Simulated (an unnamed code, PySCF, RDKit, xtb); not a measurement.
# C2H4AlO: from the formula to a structure, part 3 of 3

Task: start from the formula C2H4AlO (odd number of electrons), draw up candidate structures, narrow them down in stages, and characterise the one that lies lowest at 298.15 K.

xtb, the unnamed code and PySCF; isolated molecules.

## (12) The ranking

Energies in kcal/mol from c634b; G adds the thermal terms to the CCSD(T)/def2-SVP + MP2/def2-TZVPP - MP2/def2-SVP energy. The columns left of the relaxed level are at the tight-binding geometries.

| label | SMILES | spin | GFN2-xTB | HF/STO-3G | r2SCAN-D4/def2-SVP | B3LYP-D3(BJ)/def2-SVP | HF/def2-SVP | MP2/def2-SVP | CCSD(T)/def2-SVP + MP2/def2-TZVPP - MP2/def2-SVP | G | share at equilibrium | T1 |
| --- | --- | --- | --- | --- | --- | --- | --- | --- | --- | --- | --- | --- |
| c634b | C=[CH][Al][OH] | doublet | 0.0 | 0.0 | 0.0 | 0.0 | 0.0 | 0.0 | 0.0 | 0.0 | 75.7 % | 0.027 |
| c735a | C=[CH][Al][OH] | doublet | 0.7 | 0.9 | 1.1 | 0.2 | 0.2 | 0.2 | 0.4 | 0.7 | 24.3 % | 0.027 |
| c281a | C[CH][O][Al] | doublet | 7.4 | -35.7 | 0.8 | 0.5 | 3.2 | 7.2 | 12.2 | 11.8 | < 0.1 % | 0.021 |
| c844a | [CH2]1[CH2][Al][O]1 ‡ | doublet | 5.9 | -44.0 | 1.8 | 6.7 | 14.0 | 5.7 | 10.8 | 13.9 | < 0.1 % | 0.019 |

‡ marks the bonded skeleton alone, with all bonds drawn single: no Lewis structure was assigned that passes a check against the bond lengths.

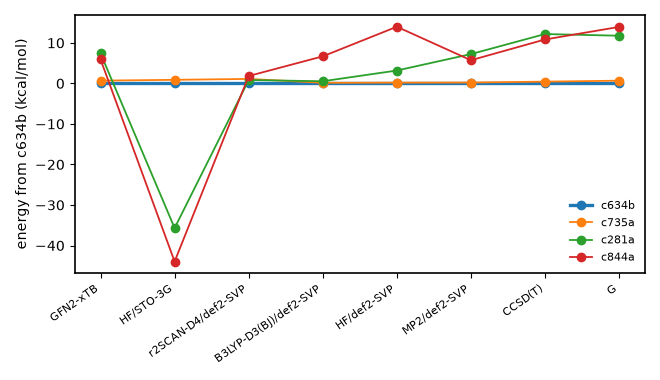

The finalists at each level, measured from c634b.

Lowest found: c634b, `C=[CH][Al][OH]`, a doublet of point group Cs. Bond lengths: C1–C2 1.343 Å, C1–Al3 1.965 Å, Al3–O4 1.717 Å, O4–H5 0.962 Å, C1–H6 1.101 Å, C2–H7 1.098 Å, C2–H8 1.098 Å. Angles: C2–C1–Al3 123.4°, C1–Al3–O4 115.4°, C1–C2–H7 122.1°, C1–C2–H8 122.7°, C2–C1–H6 117.6°, Al3–C1–H6 119.0°, Al3–O4–H5 125.8°, H7–C2–H8 115.2°.

```xyz
8

C     0.4819    0.5670    0.5254
C     0.6720    1.7526   -0.0762
Al   -0.1853    0.3816    2.3648
O    -0.3511   -1.2316    2.9276
H    -0.6631   -1.4948    3.7988
H     0.7153   -0.3414   -0.0512
H     0.4632    2.7038    0.4303
H     1.0454    1.8421   -1.1048
```

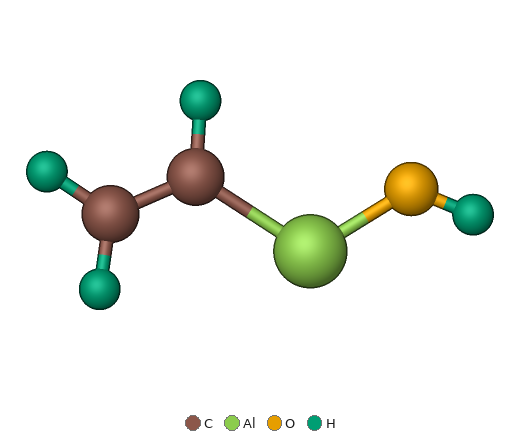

The lowest structure found, seen from a chosen angle (carbon brown, aluminium green, oxygen amber, hydrogen teal).

## (13) Density, orbitals and dipole (PBE0/def2-TZVPD)

Input file input.yaml:

```yaml
crystal:
  periodic: [false, false, false]
  atoms:
    - {symbol: C, position_ang: [0.481932, 0.567044, 0.525439]}
    - {symbol: C, position_ang: [0.671976, 1.752613, -0.076176]}
    - {symbol: Al, position_ang: [-0.185331, 0.381628, 2.364792]}
    - {symbol: O, position_ang: [-0.351092, -1.231604, 2.927568]}
    - {symbol: H, position_ang: [-0.663051, -1.494761, 3.798773]}
    - {symbol: H, position_ang: [0.715273, -0.341440, -0.051201]}
    - {symbol: H, position_ang: [0.463190, 2.703756, 0.430265]}
    - {symbol: H, position_ang: [1.045417, 1.842134, -1.104809]}
basis:
  gaussian:
    orbitals: def2-TZVPD
output: {forces: true, orbitals: {seedname: orbitals}}
hamiltonian:
  xc: pbe0
magnetization:
  spin_polarized: true
  initial_magnetization: 1
```

Run with:

```bash
$ dft run input.yaml --threads 2 --pin off --max-ram 4350MiB --events-out events.jsonl --progress --plain --runs-dir runs
```

The log of the run, shortened:

```text
Warning: RAYON_NUM_THREADS=2 ignored (pool sized by the plan → 2); use --threads N
Functional definition: PBE0
  name "PBE0"
[...]
1030 factors; their error is unknown
[...]
mean field -10776.80396824 eV, -396.0402410528 hartree, gradient 1.3e-5 eV, S^2 0.752660; 0 other end points of the search recorded, 0 dependent functions left out
[...]
reference -10776.80401281 eV, -396.0402426907 hartree; 19, 18 occupied and 174, 175 virtual orbitals, 1030 factors
[...]
Atom 3 at    -0.351092    -1.231604     2.927568 Å, force    -0.059018     0.141751     0.151643 eV/Å
Atom 4 at    -0.663051    -1.494761     3.798773 Å, force     0.106849     0.149255    -0.302144 eV/Å
Atom 5 at     0.715273    -0.341440    -0.051201 Å, force    -0.058675     0.272535     0.142022 eV/Å
Atom 6 at     0.463190     2.703756     0.430265 Å, force     0.056942    -0.293104    -0.135736 eV/Å
Atom 7 at     1.045417     1.842134    -1.104809 Å, force    -0.110575    -0.040107     0.305516 eV/Å
Dipole moment:    -0.039144     0.145502     0.097151 e Å
```

Wall time 14 s (2 threads of Intel Xeon at 2.50GHz (Skylake/Cascade Lake), shared host); peak memory 0.48 GiB.

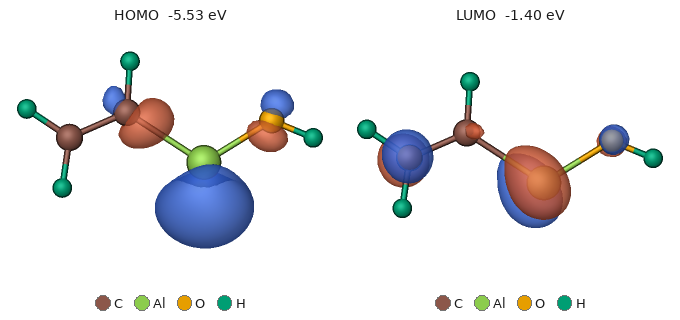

Frontier orbitals of this run (spin up), surfaces at ±0.2 Å^-3/2.

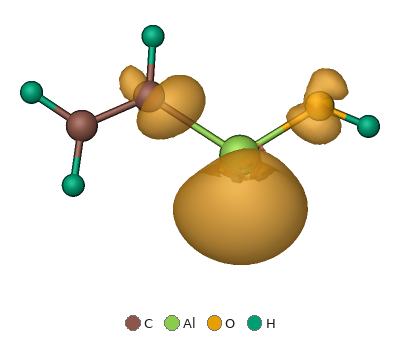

Spin density, surfaces at ±0.03 e/Å³.

## (14) Frequencies after a tight-binding relaxation (GFN2-xTB)

Input file start.xyz:

```xyz
8
c634b
C      0.481932     0.567044     0.525439
C      0.671976     1.752613    -0.076176
Al    -0.185331     0.381628     2.364792
O     -0.351092    -1.231604     2.927568
H     -0.663051    -1.494761     3.798773
H      0.715273    -0.341440    -0.051201
H      0.463190     2.703756     0.430265
H      1.045417     1.842134    -1.104809
```

Run with:

```bash
$ xtb start.xyz --gfn 2 --ohess tight --uhf 1
```

The log of the run, shortened:

```text
[...]
         ::                     SUMMARY                     ::
         :::::::::::::::::::::::::::::::::::::::::::::::::::::
         :: total energy             -11.412832862857 Eh    ::
         :: gradient norm              0.000402905465 Eh/a0 ::
         :: HOMO-LUMO gap              1.762963110511 eV    ::
         ::.................................................::
         :: SCC energy               -11.557076593789 Eh    ::
         :: -> isotropic ES            0.035680804974 Eh    ::
         :: -> anisotropic ES          0.003665370385 Eh    ::
         :: -> anisotropic XC          0.003062940639 Eh    ::
         :: -> dispersion             -0.003509226257 Eh    ::
         :: repulsion energy           0.144243730932 Eh    ::
         :: add. restraining           0.000000000000 Eh    ::
         :: total charge               0.000000000000 e     ::
         :::::::::::::::::::::::::::::::::::::::::::::::::::::
[...]
          | TOTAL ENERGY              -11.412832862858 Eh   |
          | TOTAL ENTHALPY            -11.353612736401 Eh   |
          | TOTAL FREE ENERGY         -11.390470024180 Eh   |
          | GRADIENT NORM               0.000402917065 Eh/α |
[...]
```

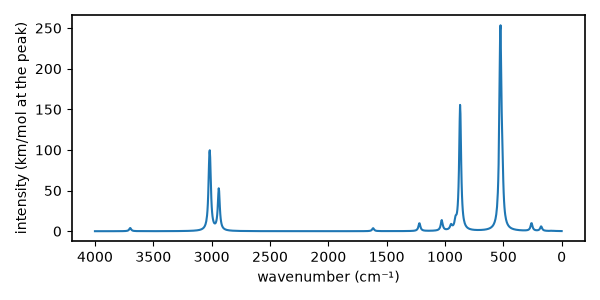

Harmonic infrared spectrum, unscaled, lines broadened by 10 cm⁻¹.

## (15) Electronic excitations (TD-CAM-B3LYP/def2-SVPD)

Input file geometry.xyz:

```xyz
8

C      0.481932     0.567044     0.525439
C      0.671976     1.752613    -0.076176
Al    -0.185331     0.381628     2.364792
O     -0.351092    -1.231604     2.927568
H     -0.663051    -1.494761     3.798773
H      0.715273    -0.341440    -0.051201
H      0.463190     2.703756     0.430265
H      1.045417     1.842134    -1.104809
```

Input file calc.py:

```python
from pyscf import gto, dft, tdscf

system = gto.Mole()
system.atom = 'geometry.xyz'
system.max_memory = 3100
system.spin = 1
system.verbose = 3
system.basis = 'def2-svpd'
system.build()

mf = dft.UKS(system, xc='cam-b3lyp')
mf = mf.density_fit(auxbasis='def2-universal-jkfit')
mf.grids.level = 2
mf.max_cycle = 100
mf.kernel()
if not mf.converged:
    mf = mf.newton().run(mf.mo_coeff, mf.mo_occ)

e_tot = mf.e_tot
print('E(%s) = %.9f' % ('CAM-B3LYP', e_tot))

td = mf.TDA()
td.nstates = 5
td.kernel()
td.analyze()
roots = td.e * 27.211386
osc = td.oscillator_strength()
print('state   eV      nm      f')
for i, (w, f) in enumerate(zip(roots, osc), 1):
    print('%3d %9.4f %8.1f %9.5f' % (i, w, 1239.842 / w, f))
```

Run with:

```bash
$ OMP_NUM_THREADS=2 python calc.py
```

The log of the run:

```text
WARN: HOMO -0.159162866679076 >= LUMO -0.159162866679075

converged SCF energy = -396.012977621148  <S^2> = 0.7526527  2S+1 = 2.0026509
E(CAM-B3LYP) = -396.012977621
Excitation energies (eV)
[2.77993503 4.03851173 4.54848889 4.55249461 4.61732859]

** Excitation energies and oscillator strengths **
state   eV      nm      f
  1    2.7799    446.0   0.03910
  2    4.0385    307.0   0.00004
  3    4.5485    272.6   0.10801
  4    4.5525    272.3   0.01897
  5    4.6173    268.5   0.02572
```

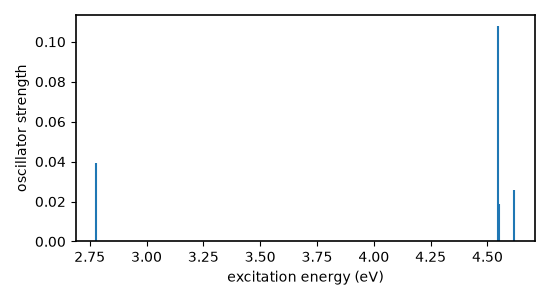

Vertical excitations as sticks.

The roots found:

| excited state | energy (eV) | strength |
| --- | --- | --- |
| 1 | 2.780 | 0.0391 |
| 2 | 4.039 | 0.0000 |
| 3 | 4.548 | 0.1080 |
| 4 | 4.552 | 0.0190 |
| 5 | 4.617 | 0.0257 |

## (16) The cation at the same geometry (PBE0/def2-TZVPD)

Input file input.yaml:

```yaml
crystal:
  periodic: [false, false, false]
  atoms:
    - symbol: C
      position_ang: [0.481932, 0.567044, 0.525439]
    - symbol: C
      position_ang: [0.671976, 1.752613, -0.076176]
    - symbol: Al
      position_ang: [-0.185331, 0.381628, 2.364792]
    - symbol: O
      position_ang: [-0.351092, -1.231604, 2.927568]
    - symbol: H
      position_ang: [-0.663051, -1.494761, 3.798773]
    - symbol: H
      position_ang: [0.715273, -0.341440, -0.051201]
    - symbol: H
      position_ang: [0.463190, 2.703756, 0.430265]
    - symbol: H
      position_ang: [1.045417, 1.842134, -1.104809]
basis:
  gaussian: {orbitals: def2-TZVPD}
total_charge: 1
hamiltonian: {xc: {name: PBE0}}
```

Run with:

```bash
$ dft run input.yaml --threads 2 --pin off --max-ram 4350MiB --events-out events.jsonl --progress --plain --runs-dir runs
```

The log of the run, shortened:

```text
Warning: RAYON_NUM_THREADS=2 ignored (pool sized by the plan → 2); use --threads N
Functional definition: PBE0
  name "PBE0"
[...]
1030 factors; their error is unknown
[...]
mean field -10769.20338327 eV, -395.7609247068 hartree, gradient 6.7e-5 eV, S^2 0.000000; 0 other end points of the search recorded, 0 dependent functions left out
reference -10769.20341789 eV, -395.7609259791 hartree; 18, 18 occupied and 175, 175 virtual orbitals, 1030 factors
Total energy: -10769.20341789 eV, -395.7609259791 hartree
```

It took 6 s on 2 threads of Intel Xeon at 2.50GHz (Skylake/Cascade Lake), shared host; peak memory 0.47 GiB.

Difference from the parent: 7.60 eV. Only this spin of the product was run; a higher spin can lie lower.

## (17) The anion at the same geometry (PBE0/def2-TZVPD)

Input file input.yaml:

```yaml
crystal:
  periodic: [false, false, false]
  atoms:
    - {symbol: C, position_ang: [0.481932, 0.567044, 0.525439]}
    - {symbol: C, position_ang: [0.671976, 1.752613, -0.076176]}
    - {symbol: Al, position_ang: [-0.185331, 0.381628, 2.364792]}
    - {symbol: O, position_ang: [-0.351092, -1.231604, 2.927568]}
    - {symbol: H, position_ang: [-0.663051, -1.494761, 3.798773]}
    - {symbol: H, position_ang: [0.715273, -0.341440, -0.051201]}
    - {symbol: H, position_ang: [0.463190, 2.703756, 0.430265]}
    - {symbol: H, position_ang: [1.045417, 1.842134, -1.104809]}
basis:
  gaussian:
    orbitals: def2-TZVPD
total_charge: -1
hamiltonian:
  xc: pbe0
scf:
  lower_state_search: off
```

Run with:

```bash
$ dft run input.yaml --threads 2 --pin off --max-ram 4350MiB --events-out events.jsonl --progress --plain --runs-dir runs
```

The log of the run, shortened:

```text
Warning: RAYON_NUM_THREADS=2 ignored (pool sized by the plan → 2); use --threads N
Functional definition: PBE0
  name "PBE0"
[...]
1030 factors; their error is unknown
[...]
mean field -10777.55467115 eV, -396.0678288758 hartree, gradient 6.3e-6 eV, S^2 0.000000; 0 other end points of the search recorded, 0 dependent functions left out
reference -10777.55470908 eV, -396.0678302696 hartree; 19, 19 occupied and 174, 174 virtual orbitals, 1030 factors
Total energy: -10777.55470908 eV, -396.0678302696 hartree
Checks for a lower state left out: stability, starts, cluster_reference, orbital_swaps, neighbouring_geometries, increment
```

Run time: 4.2 s. Hardware: 2 threads of Intel Xeon at 2.50GHz (Skylake/Cascade Lake), shared host; peak memory 0.47 GiB.

Parent less the species with the added electron: 0.75 eV.

## (18) The quartet at the same geometry (PBE0/def2-TZVPD)

Changes to input.yaml since step 17:

```diff
@@ -1 +1,4 @@
+basis:
+  gaussian:
+    orbitals: def2-TZVPD
 crystal:
@@ -11,9 +14,6 @@
     - {symbol: H, position_ang: [1.045417, 1.842134, -1.104809]}
-basis:
-  gaussian:
-    orbitals: def2-TZVPD
-total_charge: -1
 hamiltonian:
-  xc: pbe0
-scf:
-  lower_state_search: off
+  xc: {name: PBE0}
+magnetization:
+  spin_polarized: true
+  initial_magnetization: 3
```

Run with:

```bash
$ dft run input.yaml --threads 2 --pin off --max-ram 4350MiB --events-out events.jsonl --progress --plain --runs-dir runs
```

The log of the run, shortened:

```text
Warning: RAYON_NUM_THREADS=2 ignored (pool sized by the plan → 2); use --threads N
Functional definition: PBE0
  name "PBE0"
[...]
1030 factors; their error is unknown
[...]
mean field -10772.96345948 eV, -395.8991049590 hartree, gradient 3.8e-5 eV, S^2 3.758496; 2 other end points of the search recorded, 0 dependent functions left out
reference -10772.96350480 eV, -395.8991066243 hartree; 20, 17 occupied and 173, 176 virtual orbitals, 1030 factors
Total energy: -10772.96350480 eV, -395.8991066243 hartree
```

Run time: 13 s. Hardware: 2 threads of Intel Xeon at 2.50GHz (Skylake/Cascade Lake), shared host; peak memory 0.48 GiB.

It lies 3.84 eV above the doublet.

## (19) Stability of the SCF solution (PBE0/def2-SVP)

Input file run.py:

```python
from pyscf import gto, dft

mol = gto.Mole()
mol.atom = '''
C      0.481932     0.567044     0.525439
C      0.671976     1.752613    -0.076176
Al    -0.185331     0.381628     2.364792
O     -0.351092    -1.231604     2.927568
H     -0.663051    -1.494761     3.798773
H      0.715273    -0.341440    -0.051201
H      0.463190     2.703756     0.430265
H      1.045417     1.842134    -1.104809
'''
mol.charge = 0
mol.max_memory = 3100
mol.basis = 'def2-svp'
mol.verbose = 3
mol.spin = 1
mol.build()

ks = dft.UKS(mol)
ks.xc = 'pbe0'
ks = ks.density_fit(auxbasis='def2-universal-jkfit')
ks.grids.level = 3
ks.max_cycle = 100
ks.kernel()
if not ks.converged:
    ks = ks.newton().run(ks.mo_coeff, ks.mo_occ)

e_tot = ks.e_tot
print('E = %.10f Eh' % e_tot)
mo_i, mo_e, stable_i, stable_e = ks.stability(internal=True, external=True, return_status=True)
print('stable: internal', stable_i, 'external', stable_e)
```

Run with:

```bash
$ OMP_NUM_THREADS=2 python run.py
```

The log of the run:

```text
WARN: HOMO -0.164408699374528 >= LUMO -0.164408699374528

converged SCF energy = -395.770661258729  <S^2> = 0.75246415  2S+1 = 2.0024626
E = -395.7706612587 Eh
<class 'pyscf.df.df_jk.DFUKS'> wavefunction is stable in the internal stability analysis
<class 'pyscf.df.df_jk.DFUKS'> wavefunction is stable in the real -> complex stability analysis
<class 'pyscf.df.df_jk.DFUKS'> wavefunction has an UHF/UKS -> GHF/GKS instability
stable: internal True external False
```

The stability test raises a flag; for an open shell a flag towards a general spinor solution can be the free rotation of the spin.

## (20) Results

What follows sums up all 3 parts.

| quantity | value |
| --- | --- |
| lowest structure found | C=[CH][Al][OH], doublet, Cs |
| next finalist | C=[CH][Al][OH], doublet, 0.7 kcal/mol higher in G |
| share at equilibrium, among the finalists | 75.7 % |
| funnel | 141 starts, 85 minima at GFN2-xTB, 17 screening runs, 6 relaxed, 4 ranked |
| harmonic wavenumbers, lowest and highest (B3LYP-D3(BJ)/def2-SVP) | 65 and 3913 cm⁻¹ |
| rotational constants, same geometry | 0.9666, 0.0942, 0.08583 cm⁻¹ |
| dipole moment (PBE0/def2-TZVPD) | 0.86 D |
| HOMO energy (highest over α and β) (PBE0/def2-TZVPD) | -5.53 eV |
| LUMO energy (lowest over α and β) (PBE0/def2-TZVPD) | -2.20 eV |
| lowest excitation (TD-CAM-B3LYP/def2-SVPD) | 2.78 eV (f = 0.039) |
| vertical ionisation energy (to the singlet cation) | 7.60 eV |
| vertical electron affinity | 0.75 eV |
| vertical quartet less doublet | +3.84 eV |

In words: The lowest structure found is `C=[CH][Al][OH]`. The next finalist is drawn with the same bonds. At 0.7 kcal/mol the two aren't resolved. r2SCAN-D4/def2-SVP, B3LYP-D3(BJ)/def2-SVP, HF/def2-SVP and MP2/def2-SVP already put its bonding pattern lowest among the structures in one piece; GFN2-xTB favours the doublet C=C[O][AlH] (c007b, not a finalist); HF/STO-3G favours the doublet [CH2]1[CH2][Al][O]1 ‡. 12 minima inside the window were never screened. The stability test raises a flag; for an open shell a flag towards a general spinor solution can be the free rotation of the spin. Lowest found is not proven lowest: the search is finite, and each finalist counts with one conformer. Patterns outside the rules of the enumeration were met only by chance.

‡ marks the bonded skeleton alone, with all bonds drawn single: no Lewis structure was assigned that passes a check against the bond lengths.
